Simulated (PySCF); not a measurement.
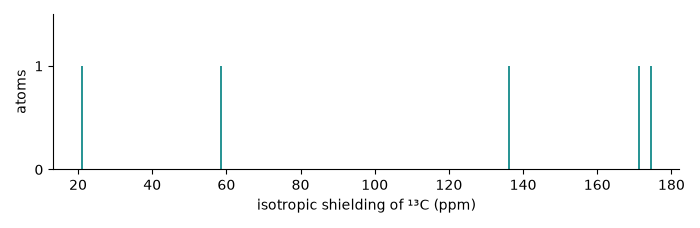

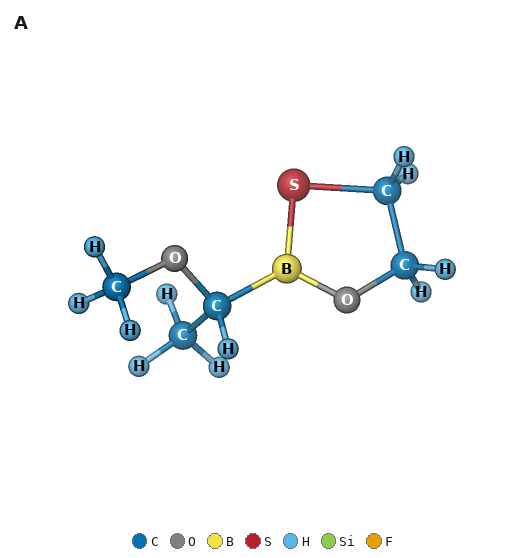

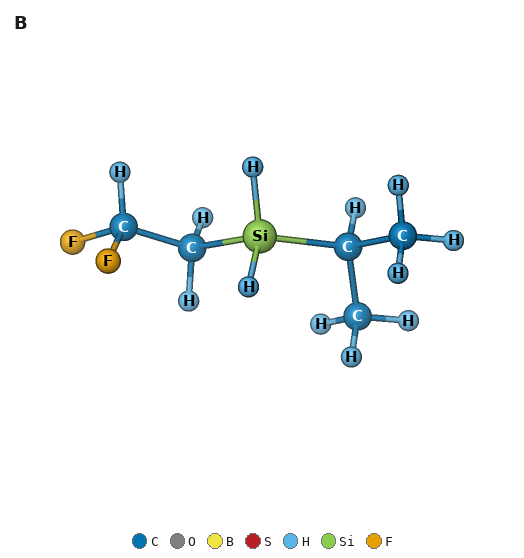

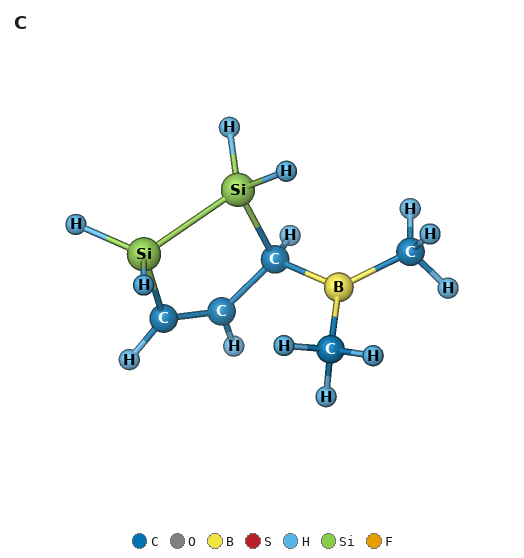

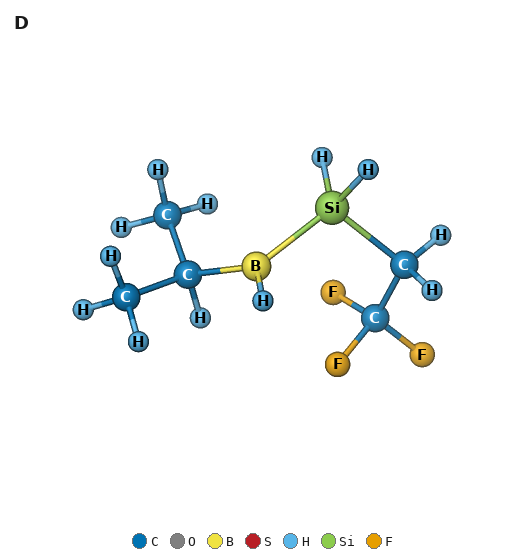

The sticks are computed shieldings of one of the molecules, for one fixed geometry (GFN2-xTB) with near-equal lines merged to their mean. Low shielding means a high chemical shift. Method: GIAO PBE0/pcSseg-1 NMR shielding, non-relativistic, gas phase (PySCF 2.14.0).

Match the spectrum to a structure.

C, `CB(C)[C@H]1C=C[SiH2][SiH2]1`. Its 5 C atoms give lines at 21.0, 58.5, 136.2, 171.2, 174.5 ppm.

The geometry is semi-empirical. Around B, Si such bond lengths and angles can be off by a tenth of an ångström or more and by several degrees, and values that hang on the shape move with them.

Cost: 4 timed runs behind this (PBE0/pcSseg-1 NMR shielding; inputs of 20 to 22 atoms) took 39 to 74 s of wall time each, on one thread of Arm Neoverse V1 or Arm Neoverse V2. The hosts were shared with other jobs, which can slow a run.
